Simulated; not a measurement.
# The band structure of ZrPbO₃

ZrPbO₃ (space group Pm3̄m, No. 221), with a = 4.109 Å. The plot shows bands taken from an LDA calculation by the program (a plane-wave cutoff of 420 eV and 6 × 6 × 6 k-points). Dots are the computed points. Zero is the top of the valence band.

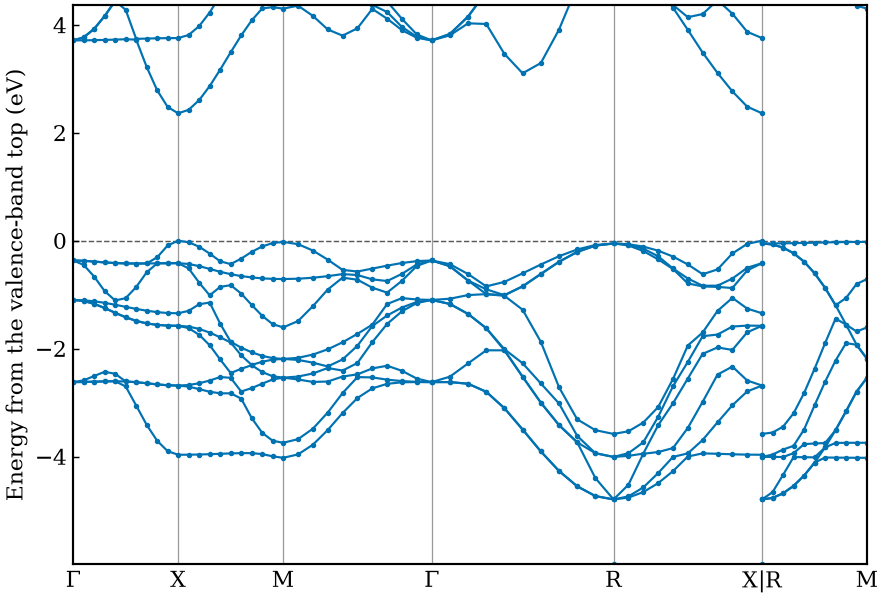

## Exercises

1. Where on the path does the valence band peak?
2. Where does the lowest empty state lie?
3. Is the gap on this path direct, and how large is it?

## Answers

1. At X.
2. At X.
3. Direct, 2.36 eV.

LDA as a rule gives too small a gap, so the measured one is probably larger. Spin–orbit coupling is left out; with Pb in the crystal it would split and shift some of these bands, gaps included.

Run time: 2.5 s on 4 threads of Arm Neoverse V2, shared host (SCF and bands, LDA, ZrPbO3, 5 atoms, k-mesh 6×6×6, cutoff 420 eV).
